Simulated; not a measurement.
**AlH₃O···PH₃: density, localisation and related maps**

Input file:

```
crystal:
  periodic: [false, false, false]
  atoms:
    - { symbol: Al, position_ang: [0.109584, -0.139628, 0.089624] }
    - { symbol: O, position_ang: [-0.159912, -0.484383, 1.799957] }
    - { symbol: H, position_ang: [-1.060844, -0.610469, 2.123964] }
    - { symbol: H, position_ang: [1.616954, -0.165723, -0.37817] }
    - { symbol: H, position_ang: [-1.144083, 0.069687, -0.862047] }
    - { symbol: P, position_ang: [0.048402, 3.063146, 1.450642] }
    - { symbol: H, position_ang: [1.469794, 3.003026, 1.636931] }
    - { symbol: H, position_ang: [0.133415, 2.646039, 0.07267] }
    - { symbol: H, position_ang: [-0.14451, 1.729705, 1.923029] }
basis:
  gaussian: { orbitals: cc-pVDZ }
hamiltonian:
  xc: b3lyp
  dispersion: d4
relax:
  f_tol: 0.03
  max_steps: 50
output:
  orbitals: {}
```

Run with:

```sh
dft run input.yaml --threads 1 --pin off --max-ram 2048MiB --backend cpu --events-out ev --progress --plain --runs-dir out
```

The fields are those of the run's last geometry, not of the input's.

Method: RKS B3LYP-D4/cc-pVDZ.

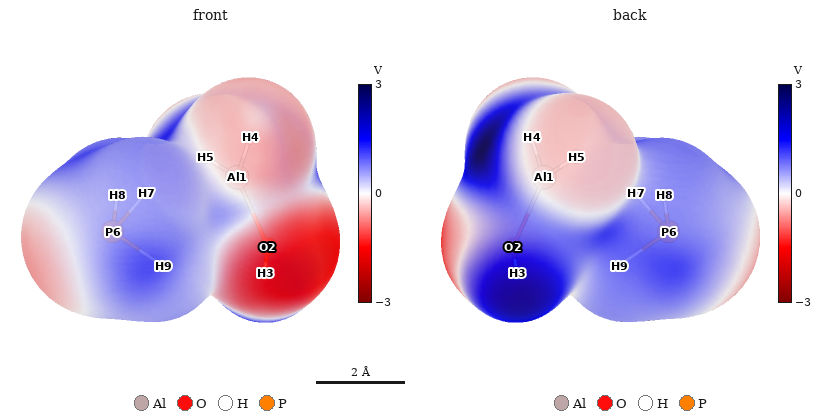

Figure 1. The electrostatic potential painted on the density surface at 0.002 e/bohr³, seen from the front and from behind; the colour scale runs from red (negative) to blue (positive).

Q: Describe the electrostatic potential map.

A: The most negative region (about −1.7 V, or −39 kcal/mol for a unit charge) lies over O2, the most positive (about +2.7 V, or +62 kcal/mol for a unit charge) over Al1. O2 is a likely acceptor of a hydrogen bond.

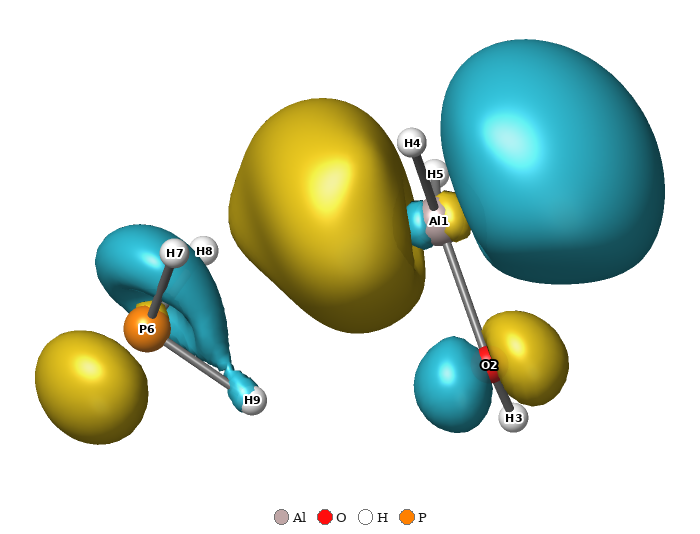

Figure 2. The LUMO at ±0.1 Å⁻³ᐟ² (yellow and cyan are the two phases), seen across its widest extent.

Q: What is the character of this orbital?

A: By Hirshfeld shares it lies mainly on Al1 (about 65 %), P6 (about 10 %) and O2 (about 5 %). Its energy is −0.85 eV.

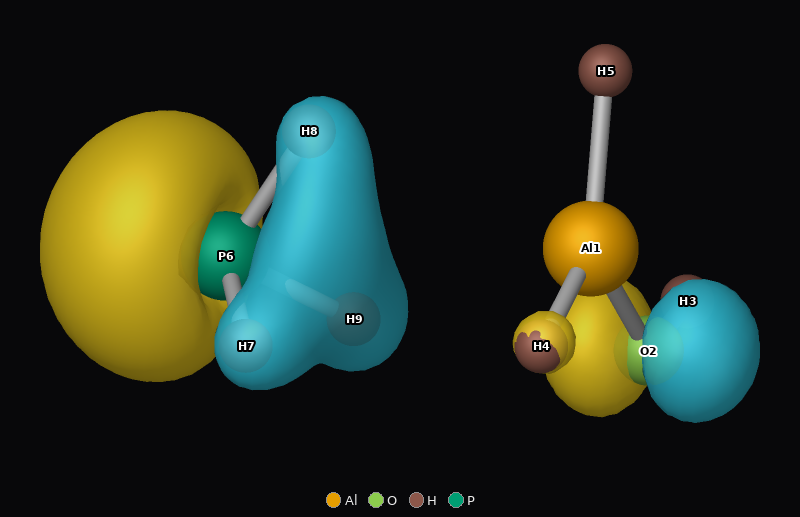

Figure 3. One frontier orbital at ±0.15 Å⁻³ᐟ² (yellow and cyan are the two phases), seen from one side.

Q: Which orbital is it: HOMO or LUMO?

A: The HOMO, at −7.80 eV. Its weight (Hirshfeld) is mainly on P6 (about 65 %) and O2 (about 15 %).

Time and hardware: the B3LYP-D4/cc-pVDZ relaxation behind this (9 atoms in its input) took 39 s (wall time) on one thread of Intel Xeon Platinum 8488C (Sapphire Rapids), with a peak memory of 0.17 GiB. The host was shared, so the time is rough. The program was a development build.
